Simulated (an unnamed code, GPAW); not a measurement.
# A 12-layer slab of Fe(111): converging a work function

Wanted: a convergence study on the slab a 12-layer slab of Fe(111).

Calculated with GPAW 26.7.0 and the unnamed code; unnamed-code plane waves; slab in vacuum with a dipole correction, relaxation, in the first sound run; inputs show where later runs differ.

## 1. The starting structure

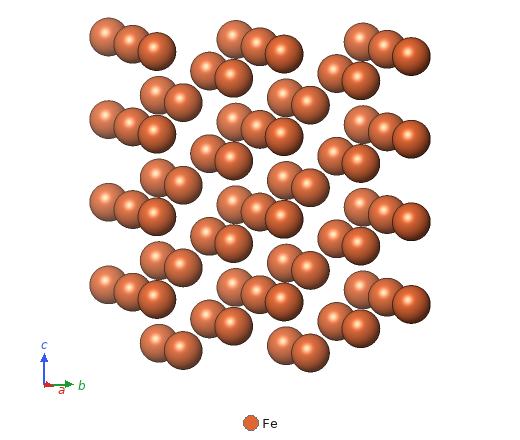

The starting structure, seen from the side, with the c axis up (iron orange). 2×2×1 cells are drawn. Some periodic images of atoms are drawn too.

The cell holds 12 atoms: 12 Fe. Cell: a = 4.059 Å, b = 4.059 Å, c = 25.113 Å, α = 90.0°, β = 90.0°, γ = 60.0°. Vacuum lies along c.

## 2. Relaxation

The atoms are relaxed first, since the surface dipole, and with it the work function, follows the positions of the outer layers. The lowest 5 atoms are held at bulk positions and keep their forces.

input.yaml reads:

```yaml
crystal:
  lattice:
    - [4.058792924, 0.0, 0.0]
    - [2.029396462, 3.5150177809, 0.0]
    - [0.0, 0.0, 25.1134739992]
  atoms:
    - { symbol: Fe, position: [0.3333333333, 0.3333333333, 0.3185540957], spin: 2.5 }
    - { symbol: Fe, position: [0.6666666667, 0.6666666667, 0.3515442601], spin: 2.5 }
    - { symbol: Fe, position: [0.0, 0.0, 0.3845344245], spin: 2.5 }
    - { symbol: Fe, position: [0.3333333333, 0.3333333333, 0.417524589], spin: 2.5 }
    - { symbol: Fe, position: [0.6666666667, 0.6666666667, 0.4505147534], spin: 2.5 }
    - { symbol: Fe, position: [0.0, 0.0, 0.4835049178], spin: 2.5 }
    - { symbol: Fe, position: [0.3333333333, 0.3333333333, 0.5164950822], spin: 2.5 }
    - { symbol: Fe, position: [0.6666666667, 0.6666666667, 0.5494852466], spin: 2.5 }
    - { symbol: Fe, position: [0.0, 0.0, 0.582475411], spin: 2.5 }
    - { symbol: Fe, position: [0.3333333333, 0.3333333333, 0.6154655755], spin: 2.5 }
    - { symbol: Fe, position: [0.6666666667, 0.6666666667, 0.6484557399], spin: 2.5 }
    - { symbol: Fe, position: [0.0, 0.0, 0.6814459043], spin: 2.5 }
magnetization:
  spin_polarized: true
kpoints:
  mp_grid: { grid: [9, 9, 1] }
hamiltonian:
  xc: pbe
scf:
  occupations: { method: fermi_dirac, width: 0.1 }
efield:
  axis: 3
  dipole_correction: true
  ramp_width: 0.05
relax:
  f_tol: 0.02
  max_steps: 60
  constraints: [{ sites: [0, 1, 2, 3, 4] }]
output:
  write_potential: true
  write_density: true
  volumetric_format: npy
```

On the command line:

```
> dft run input.yaml --threads 4 --pin off --max-ram 8192MiB --backend cpu --events-out ev --progress --plain --runs-dir out
```

Numbers of over 12 decimals in the logs are rounded to 6 here.

What it wrote:

```text
Engine: dft, aarch64-unknown-linux-gnu
Pseudopotentials: kind: paw
Pseudopotential: Fe, paw, valence charge 16, recommended cutoff 420 eV (normal), Fe.paw
Functional definition: PBE
  parameter kappa = 0.804
  parameter beta = 0.066725
  exchange = pbe_x(kappa = kappa, mu = beta*pi^2/3)
  correlation = pbe_c(beta = beta)
Crystal: 12 atoms, lattice volume = 358.287 Å³
Basis set: ecut = 420 eV, 7043 PW (Γ), exchange–correlation on 60×60×360 points (8 copies of the dense FFT grid, shifted against one another)
Bands: 134, of which v1, the nominal top of the filled ones, is band 96 counted from 1 (95 counted from 0)
Symmetry: 6 space group operations
k-points: 12 of 81 (time reversal used)
Non-local potential: Fe, projectors of the file, l = 0: 3, l = 1: 2, l = 2: 3, l = 3: 1
PAW form: soft (Blöchl's): semilocal exchange-correlation on the pseudo side does not see the compensation charge
PAW one-centre angular grid: Fe, 590 points (default); XC on 64 Gauss nodes
Initial density: superposition of atomic densities (neutral atoms: chi_scale 0, normalization atom)
Starting moments: Σ|m| = 30 μB on 12 of 12 sites
Initial wavefunctions: pseudopotential atomic-orbital guess
Functional: x = pbe(κ = 0.804, μ = 0.219515), c = pbe(β = 0.066725)
SCF iter   1: F=—  HF=-53759.330275 eV  |F-HF|=—  |Δ(HF+E_count)|=         —  Δρ=4.60e-2 (↑1.86e-2 ↓4.60e-2)  dr2=3.49e1  dr2_m=1.55e0  M=28.865 μB ∫|m|=29.263 μB  β_m=1.00  ethr=3.10e-3  p=0.000 e·Å  D=3.11e-13 V/Å  ΔV_dip=-0.00 eV  dr2_dipole=5.22e-8  V_vac-E_F(+/−)=7.55/7.55 eV  ⟨swp⟩=8.3  Hψ=14934  notcnv=0  defer=178
Mixer restart at iter 1: flushing history
efield: sawtooth ramp at fractional position 0.9750 (placed from the atoms, in the widest stretch of the axis that holds none; the zero of the levels goes with the place), width 0.0500; the density the first Hamiltonian is built on has a dipole p = 0.000 e·Å; the dipole correction subtracts the counter field D = 3.11e-13 V/Å, which shifts the + side's vacuum level by -0.00 eV against the − side's; the planar-averaged density in the ramp window peaks in size at 1.9e-6 e/Å³
preconditioner: auto → LDOS  [metal: Δε(μ)=0.014 eV  Ē_g=6.585 eV  σ=0.100 eV  W_gap=0.03  n_scr=96 (ndim 8)  ℏωp=19.2 eV  f_vac=0.529  D(μ)=13.89/eV (n_scr^D=110)]
spin=Collinear: LDOS preconditioning applied to the charge; magnetization (m = ρ↑ − ρ↓) channel mixes plain (no charge-response kernel on spin).
SCF iter   2: F=—  HF=-53754.865479 eV  |F-HF|=—  |Δ(HF+E_count)|=    4.46e0  Δρ=1.38e-2 (↑1.38e-2 ↓1.11e-2)  dr2=5.49e0  dr2_m=2.42e-1  M=29.076 μB ∫|m|=30.128 μB  β_m=0.34  ethr=3.10e-3  p=-0.000 e·Å  D=-1.61e-6 V/Å  ΔV_dip=0.00 eV  dr2_dipole=2.14e-8  V_vac-E_F(+/−)=5.79/5.79 eV  ⟨swp⟩=3.1  Hψ=5916  notcnv=0  defer=294
density mixer auto → msr1: a metal under ldos (density of states about μ 2.85 of a free-electron gas's, 96 screened modes)
SCF iter   3: F=—  HF=-53757.919066 eV  |F-HF|=—  |Δ(HF+E_count)|=    3.05e0  Δρ=6.76e-3 (↑6.76e-3 ↓5.03e-3)  dr2=4.86e-1  dr2_m=5.80e-2  M=29.028 μB ∫|m|=30.302 μB  β_m=0.44  ethr=2.86e-3  p=0.000 e·Å  D=1.47e-7 V/Å  ΔV_dip=-0.00 eV  dr2_dipole=1.74e-8  V_vac-E_F(+/−)=4.72/4.72 eV  ⟨swp⟩=2.4  Hψ=4141  notcnv=0  defer=276
SCF iter   4: F=—  HF=-53760.132620 eV  |F-HF|=—  |Δ(HF+E_count)|=    2.21e0  Δρ=4.54e-3 (↑4.54e-3 ↓3.13e-3)  dr2=8.92e-2  dr2_m=3.48e-2  M=29.208 μB ∫|m|=30.586 μB  β_m=0.70  ethr=2.53e-4  p=-0.000 e·Å  D=-2.16e-6 V/Å  ΔV_dip=0.00 eV  dr2_dipole=1.40e-9  V_vac-E_F(+/−)=4.08/4.08 eV  ⟨swp⟩=2.9  Hψ=5540  notcnv=0  defer=289
SCF iter   5: F=—  HF=-53760.879352 eV  |F-HF|=—  |Δ(HF+E_count)|=         —  Δρ=7.00e-3 (↑7.00e-3 ↓4.52e-3)  dr2=1.32e-1  dr2_m=9.85e-2  M=30.005 μB ∫|m|=31.375 μB  β_m=0.70  ethr=4.64e-5  p=0.000 e·Å  D=1.93e-7 V/Å  ΔV_dip=-0.00 eV  dr2_dipole=5.69e-10  V_vac-E_F(+/−)=3.97/3.97 eV  ⟨swp⟩=2.4  Hψ=6249  notcnv=0  defer=292
SCF iter   6: F=—  HF=-53760.878537 eV  |F-HF|=—  |Δ(HF+E_count)|=   8.14e-4  Δρ=1.94e-3 (↑1.94e-3 ↓1.66e-3)  dr2=2.79e-2  dr2_m=3.25e-3  M=29.961 μB ∫|m|=31.372 μB  β_m=0.69  ethr=4.64e-5  p=-0.000 e·Å  D=-8.81e-8 V/Å  ΔV_dip=0.00 eV  dr2_dipole=1.33e-9  V_vac-E_F(+/−)=3.85/3.85 eV  ⟨swp⟩=2.6  Hψ=6042  notcnv=0  defer=295
SCF iter   7: F=—  HF=-53760.886050 eV  |F-HF|=—  |Δ(HF+E_count)|=   7.51e-3  Δρ=1.82e-3 (↑1.82e-3 ↓7.03e-4)  dr2=9.68e-3  dr2_m=3.33e-3  M=29.978 μB ∫|m|=31.397 μB  β_m=0.59  ethr=1.45e-5  p=-0.000 e·Å  D=-1.21e-6 V/Å  ΔV_dip=0.00 eV  dr2_dipole=3.93e-9  V_vac-E_F(+/−)=3.83/3.83 eV  ⟨swp⟩=2.8  Hψ=7288  notcnv=0  defer=296
SCF iter   8: F=—  HF=-53760.882733 eV  |F-HF|=—  |Δ(HF+E_count)|=   3.32e-3  Δρ=4.75e-4 (↑4.75e-4 ↓3.78e-4)  dr2=5.34e-4  dr2_m=4.91e-4  M=29.977 μB ∫|m|=31.397 μB  β_m=0.73  ethr=5.04e-6  p=-0.000 e·Å  D=-6.03e-7 V/Å  ΔV_dip=0.00 eV  dr2_dipole=1.20e-11  V_vac-E_F(+/−)=3.83/3.83 eV  ⟨swp⟩=2.2  Hψ=4869  notcnv=0  defer=297
SCF iter   9: F=—  HF=-53760.882857 eV  |F-HF|=—  |Δ(HF+E_count)|=   1.25e-4  Δρ=1.77e-4 (↑1.77e-4 ↓1.16e-4)  dr2=2.07e-4  dr2_m=1.74e-5  M=29.988 μB ∫|m|=31.406 μB  β_m=0.68  ethr=2.78e-7  p=-0.000 e·Å  D=-1.51e-7 V/Å  ΔV_dip=0.00 eV  dr2_dipole=4.95e-10  V_vac-E_F(+/−)=3.85/3.85 eV  ⟨swp⟩=2.8  Hψ=6011  notcnv=0  defer=296
SCF iter  10: F=—  HF=-53760.882847 eV  |F-HF|=—  |Δ(HF+E_count)|=   1.04e-5  Δρ=5.49e-5 (↑4.35e-5 ↓5.49e-5)  dr2=2.11e-5  dr2_m=5.26e-6  M=29.991 μB ∫|m|=31.409 μB  β_m=0.82  ethr=1.08e-7  p=0.000 e·Å  D=1.15e-7 V/Å  ΔV_dip=-0.00 eV  dr2_dipole=1.62e-10  V_vac-E_F(+/−)=3.85/3.85 eV  ⟨swp⟩=2.0  Hψ=4301  notcnv=0  defer=295
SCF iter  11: F=—  HF=-53760.882858 eV  |F-HF|=—  |Δ(HF+E_count)|=   1.12e-5  Δρ=8.95e-5 (↑8.95e-5 ↓1.99e-5)  dr2=2.18e-5  dr2_m=6.37e-6  M=29.997 μB ∫|m|=31.414 μB  β_m=0.66  ethr=1.10e-8  p=-0.000 e·Å  D=-2.64e-7 V/Å  ΔV_dip=0.00 eV  dr2_dipole=1.58e-9  V_vac-E_F(+/−)=3.85/3.85 eV  ⟨swp⟩=2.6  Hψ=5642  notcnv=0  defer=296
SCF iter  12: F=—  HF=-53760.882851 eV  |F-HF|=—  |Δ(HF+E_count)|=   7.27e-6  Δρ=2.08e-5 (↑2.08e-5 ↓1.39e-5)  dr2=2.53e-6  dr2_m=2.58e-7  M=29.994 μB ∫|m|=31.411 μB  β_m=0.64  ethr=1.10e-8  p=0.000 e·Å  D=5.18e-8 V/Å  ΔV_dip=-0.00 eV  dr2_dipole=8.67e-12  V_vac-E_F(+/−)=3.85/3.85 eV  ⟨swp⟩=3.1  Hψ=6552  notcnv=0  defer=295
SCF iter  13: F=-53760.882851 eV  HF=-53760.882851 eV  |F-HF|=4.24e-7  |Δ(HF+E_count)|=   6.50e-7  Δρ=8.29e-6 (↑6.28e-6 ↓8.29e-6)  dr2=5.69e-7  dr2_m=5.13e-8  M=29.994 μB ∫|m|=31.412 μB  ethr=1.32e-9  p=-0.000 e·Å  D=-6.89e-9 V/Å  ΔV_dip=0.00 eV  dr2_dipole=5.73e-10  V_vac-E_F(+/−)=3.85/3.85 eV  ⟨swp⟩=9.0  Hψ=22691  notcnv=0
[...]
SCF iter   9: F=-53761.017716 eV  HF=-53761.017725 eV  |F-HF|=8.97e-6  |Δ(HF+E_count)|=   2.34e-6  Δρ=1.57e-5 (↑1.57e-5 ↓1.29e-5)  dr2=6.53e-6  dr2_m=1.13e-7  M=29.298 μB ∫|m|=30.654 μB  ethr=3.21e-9  p=-0.008 e·Å  D=-4.21e-3 V/Å  ΔV_dip=0.11 eV  dr2_dipole=3.01e-6  V_vac-E_F(+/−)=3.97/3.87 eV  ⟨swp⟩=9.5  Hψ=24223  notcnv=0
SCF 3 converged in 9 iterations: F = -53761.017716 eV  dr2 = 6.53e-6
relax step   3: F+E_penalty+E_count = -53761.01771586 eV  Δ(F+E_penalty+E_count) = -3.657e-2 eV  max|allowed force component| = 9.496e-2 eV/Å  Δτ_max = 0.1380 Å  (9 SCF iters, dr2 threshold 1.17e-5 eV, accepted)
[...]
relax step   4: F+E_penalty+E_count = -53761.01887800 eV  Δ(F+E_penalty+E_count) = -1.162e-3 eV  max|allowed force component| = 1.057e-2 eV/Å  Δτ_max = 0.0222 Å  (10 SCF iters, dr2 threshold 5.64e-7 eV, accepted)
iter 1 solved again at ethr=1.19e-11 eV; its pass at ethr=3.10e-3 eV (dr2=2.29e-8 eV) is discarded
SCF iter   1: F=—  HF=-53761.018878 eV  |F-HF|=—  |Δ(HF+E_count)|=         —  Δρ=1.15e-6 (↑1.15e-6 ↓8.44e-7)  dr2=2.28e-8  dr2_m=2.38e-9  M=29.373 μB ∫|m|=30.735 μB  β_m=1.00  ethr=1.19e-11  p=-0.008 e·Å  D=-3.82e-3 V/Å  ΔV_dip=0.10 eV  dr2_dipole=8.93e-9  V_vac-E_F(+/−)=3.96/3.87 eV  ⟨swp⟩=1.4  Hψ=7686  notcnv=0  defer=301
efield: sawtooth ramp at fractional position 0.9750 (handed on by an earlier solve), width 0.0500; the density the first Hamiltonian is built on has a dipole p = -0.008 e·Å; the dipole correction subtracts the counter field D = -3.82e-3 V/Å, which shifts the + side's vacuum level by +0.10 eV against the − side's; the planar-averaged density in the ramp window peaks in size at 1.4e-5 e/Å³
preconditioner: auto → LDOS  [metal: Δε(μ)=0.001 eV  Ē_g=6.123 eV  σ=0.100 eV  W_gap=0.00  n_scr=12 (ndim 8)  ℏωp=19.2 eV  f_vac=0.549  D(μ)=14.00/eV (n_scr^D=110)]
spin=Collinear: LDOS preconditioning applied to the charge; magnetization (m = ρ↑ − ρ↓) channel mixes plain (no charge-response kernel on spin).
SCF iter   2: F=-53761.018878 eV  HF=-53761.018878 eV  |F-HF|=6.99e-8  |Δ(HF+E_count)|=   9.15e-9  Δρ=3.66e-6 (↑8.80e-7 ↓3.66e-6)  dr2=7.93e-8  dr2_m=8.63e-9  M=29.373 μB ∫|m|=30.735 μB  ethr=1.19e-11  p=-0.008 e·Å  D=-3.82e-3 V/Å  ΔV_dip=0.10 eV  dr2_dipole=9.48e-10  V_vac-E_F(+/−)=3.96/3.87 eV  ⟨swp⟩=7.2  Hψ=17977  notcnv=0
SCF 5 converged in 2 iterations: F = -53761.018878 eV  dr2 = 7.93e-8
relax step   5: F+E_penalty+E_count = -53761.01887807 eV  Δ(F+E_penalty+E_count) = -7.161e-8 eV  max|allowed force component| = 1.056e-2 eV/Å  Δτ_max = 0.0000 Å  (2 SCF iters, accepted)
NSCF: frozen V_eff on 12 k-points
the band table was solved once a step of the walk had ended and its energy, with any forces and stress, was formed, with the checks that follow a solve (17984 applications of the Hamiltonian). They found nothing against the state; the energy, forces and stress were not computed again (output.eigenvalues in the input reference)
WARN: The output density's exchange-correlation potential varies sharply where the density is thin. Do not read a vacuum level from v_tot or v_xc, or from such a field of the output density. On a cell that repeats whose density bears no net charge and no dipole along the vacuum's axis use v_es (v_loc + v_h of the components); under efield.dipole_correction with no amplitude use v_es + v_field, which holds any externa [...]
SCF converged after 2 iterations
Stability not checked: this state was not tested for a lower state beside it, because the mixer in use, unlike msr1, does not test its closes by its own steps (another_mixer; see scf.mixing.algorithm and scf.lower_state_search)
Magnetization: 29.3726 μB (110.6863 up, 81.3137 down)
Absolute magnetization: 30.7362 μB (∫|ρ↑−ρ↓|, with the PAW one-centre terms)
Spin contamination: 0.5189 ħ² per cell (⟨S²⟩ above its minimum at these occupations)
Per-site moments (μB) at R_I (Å): [(2.910646, 1.025266), (2.463051, 1.025266), (2.543391, 1.015798), (2.377395, 1.013689), (2.350800, 1.004167), (2.221239, 1.003905), (2.276220, 1.013689), (2.268248, 0.978957), (2.296779, 0.961145), (2.491245, 1.004299), (2.287146, 0.978957), (2.773104, 0.961145)]
Free energy (F): -53761.018878 eV
Harris-Foulkes:  -53761.018878 eV  (|F-HF|=6.99e-8)
Internal energy: -53760.558983 eV  (E = F + TS)
E sigma→0 (E₀):  -53760.788931 eV
Entropy (-TS):   -0.459895 eV (-38.325 meV/atom)
Fermi energy:    4.725635 eV
Dipole field:    D = -0.003794 V/Å  (p = -0.007512 e·Å, saw-weighted, corrected)
Work function:   Φ+ = 3.9629 eV   Φ− = 3.8676 eV
Levels:          The Fermi level and band energies are counted from a zero that moves with the ramp; work functions are not
--- Per-component energies (eV) ---
  E_band       = -5172.968851
  E_kinetic    = 4187.771908
  E_local      = -391209.330398  (includes V_loc(G=0)·N_el)
  E_nonlocal   = 2648.345851
  E_hartree    = 192309.502432
  E_xc         = -1401.979828
  E_vxc        = -1804.283074  (∫ρ·V_xc dr)
  E_paw        = -16412.480889  (= ΣΔE_a)
  E_vpaw       = -3614.415995  (= ΣTr[D̂ρ^β])
  E_aug_tail   = 0.009902  (compensation charges beyond the density's cutoff)
  E_efield     = 0.000014  (sawtooth field / dipole correction)
  E_vefield    = -0.034324  (∫n·V_field dr)
  E_ewald      = 156117.602024
  E_smearing   = -0.459895  (= −TS)
  E_closure    = -0.000000  (closes the sum)
  Σ components = -53761.018878   (vs F -53761.018878, Δ=0.00e0)
--- Forces (eV/Å), atoms counted from 1 ---
  atom   1  Fe     0.00000000     0.00000000     0.78448282
  atom   2  Fe     0.00000000     0.00000000     0.53378033
  atom   3  Fe    -0.00000000     0.00000000    -0.72578227
  atom   4  Fe    -0.00000000     0.00000000    -0.29147611
  atom   5  Fe    -0.00000000     0.00000000    -0.30358709
  atom   6  Fe    -0.00000000     0.00000000     0.00149575
  atom   7  Fe     0.00000000    -0.00000000    -0.00232682
  atom   8  Fe     0.00000000    -0.00000000     0.00195541
  atom   9  Fe    -0.00000000     0.00000000    -0.00679606
  atom  10  Fe    -0.00000000    -0.00000000     0.01055708
  atom  11  Fe    -0.00000000    -0.00000000     0.00207215
  atom  12  Fe     0.00000000     0.00000000    -0.00443998
  max |Σ_I F_I| component: 6.48e-5 eV/Å
--- Band table (eV; the first three rows and the last of 24) ---
  k-point 0 ↑: bands = [... 92 lower, 3.5720, 3.5720, 3.6189, 3.6189, 3.7256, 3.7256, 3.8322, 3.8322, ... 34 higher]
  k-point 1 ↑: bands = [... 92 lower, 3.5176, 3.5676, 3.6369, 3.6897, 3.7226, 3.7592, 3.8119, 3.8170, ... 34 higher]
  k-point 2 ↑: bands = [... 92 lower, 3.5262, 3.5470, 3.6056, 3.6314, 3.6882, 3.7214, 3.7290, 3.7943, ... 34 higher]
  k-point 11 ↓: bands = [... 92 lower, 5.8985, 5.9126, 5.9812, 5.9913, 6.1884, 6.1916, 6.2181, 6.2864, ... 34 higher]
--- Relaxed structure (5 steps of the walk, 5 accepted, 0 SCFs on fresh bases) ---
  F+E_penalty+E_count = -53761.01887807 eV   max|allowed force component| = 1.056e-2 eV/Å
  atoms:
    - { symbol: Fe, position: [0.333333, 0.333333, 0.3185540957] }
    - { symbol: Fe, position: [0.666667, 0.666667, 0.351544] }
    - { symbol: Fe, position: [0.0, 0.0, 0.384534] }
    - { symbol: Fe, position: [0.333333, 0.333333, 0.417525] }
    - { symbol: Fe, position: [0.666667, 0.666667, 0.450515] }
    - { symbol: Fe, position: [-7.2494867438675035e-19, 0, 0.482591] }
    - { symbol: Fe, position: [0.333333, 0.333333, 0.515378] }
    - { symbol: Fe, position: [0.666667, 0.666667, 0.547449] }
    - { symbol: Fe, position: [-2.360547046749108e-18, 0, 0.579499] }
    - { symbol: Fe, position: [0.333333, 0.333333, 0.615646] }
    - { symbol: Fe, position: [0.666667, 0.666667, 0.641949] }
    - { symbol: Fe, position: [-7.270302928954218e-18, 0, 0.672280] }
```

Elapsed: 4.5 min, on 4 threads of Arm Neoverse V1, shared host; peak memory 1.6 GiB; 17 min of CPU time.

Step by step:

```
step  energy less that of the first step (eV)  largest force component (eV/Å)
   1                                   0.0000                          0.7937
   2                                  -0.0983                          0.4322
   3                                  -0.1349                          0.0950
   4                                  -0.1360                          0.0106
   5                                  -0.1360                          0.0106
```

Forces are held to the 6 operations that the run works with; a distortion that breaks them can't arise in this run.

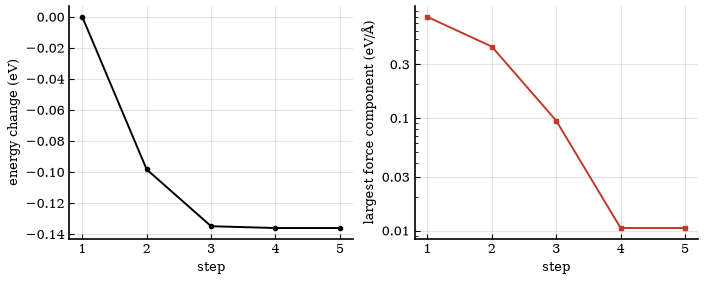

Energy and largest force along the relaxation.

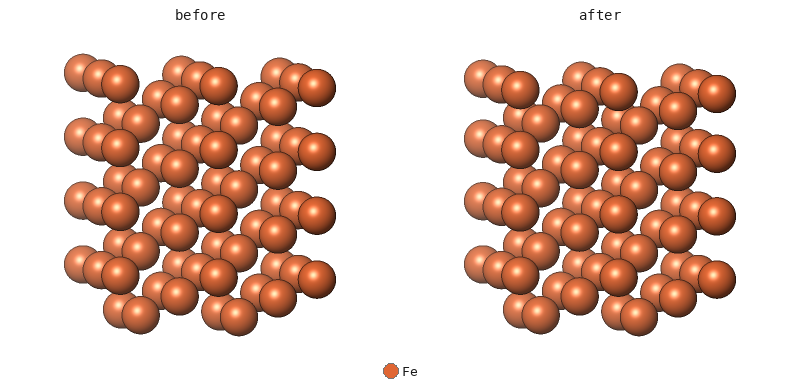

Before and after, at one scale.

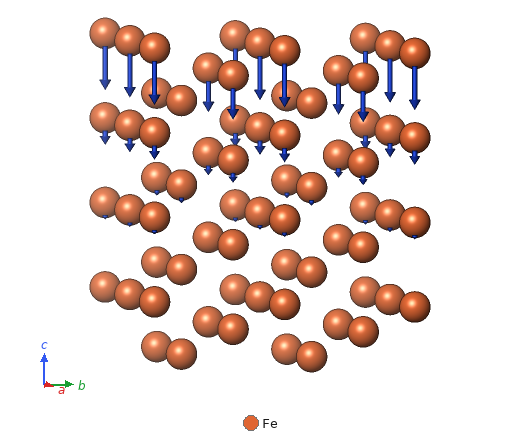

Displacements in the relaxation, exaggerated; the longest in the cell stands for 0.23 Å. 2×2×1 cells are drawn. Some periodic images of atoms are drawn too.

The atoms that moved most (Å):

| atom | dx | dy | dz | length |
| --- | --- | --- | --- | --- |
| Fe12 | 0.000 | 0.000 | -0.230 | 0.230 |
| Fe11 | 0.000 | 0.000 | -0.163 | 0.163 |
| Fe9 | 0.000 | 0.000 | -0.075 | 0.075 |
| Fe8 | 0.000 | 0.000 | -0.051 | 0.051 |
| Fe7 | 0.000 | 0.000 | -0.028 | 0.028 |
| Fe6 | 0.000 | 0.000 | -0.023 | 0.023 |

The relaxed structure:

```cif
data_structure
_symmetry_space_group_name_H-M 'P 1'
_symmetry_Int_Tables_number 1
_cell_length_a 4.0588
_cell_length_b 4.0588
_cell_length_c 25.1135
_cell_angle_alpha 90.000
_cell_angle_beta 90.000
_cell_angle_gamma 60.000
_cell_volume 358.29
loop_
_atom_site_label
_atom_site_type_symbol
_atom_site_fract_x
_atom_site_fract_y
_atom_site_fract_z
_atom_site_occupancy
Fe1 Fe 0.33333 0.33333 0.31855 1
Fe2 Fe 0.66667 0.66667 0.35154 1
Fe3 Fe 0.00000 0.00000 0.38453 1
Fe4 Fe 0.33333 0.33333 0.41752 1
Fe5 Fe 0.66667 0.66667 0.45051 1
Fe6 Fe 0.00000 0.00000 0.48259 1
Fe7 Fe 0.33333 0.33333 0.51538 1
Fe8 Fe 0.66667 0.66667 0.54745 1
Fe9 Fe 0.00000 0.00000 0.57950 1
Fe10 Fe 0.33333 0.33333 0.61565 1
Fe11 Fe 0.66667 0.66667 0.64195 1
Fe12 Fe 0.00000 0.00000 0.67228 1
```

Numbers from this step:

```yaml
free_energy: -53761.0189 eV
smearing_term_ts: 0.4599 eV
magnetization: 29.37 μB
absolute_magnetization: 30.74 μB
symmetry_operations: 6
upper_work_function: 3.963 eV
lower_work_function: 3.868 eV
dipole_along_the_normal: -0.007512 e·Å
dipole_field: -0.003794 V/Å
vacuum_level_above: 8.689 eV
vacuum_level_below: 8.593 eV
```

(Continued in part 2 of 3.)

[Logs are printed without paths, hosts, clocks, repeated set-up lines and the standing remarks that a program may print on its own settings, such as how far it seeks lower states.]

[Hosts, paths, dates, database ids (printed as entryN), source tags and the programs' standing remarks are cut or masked in the printed files.]
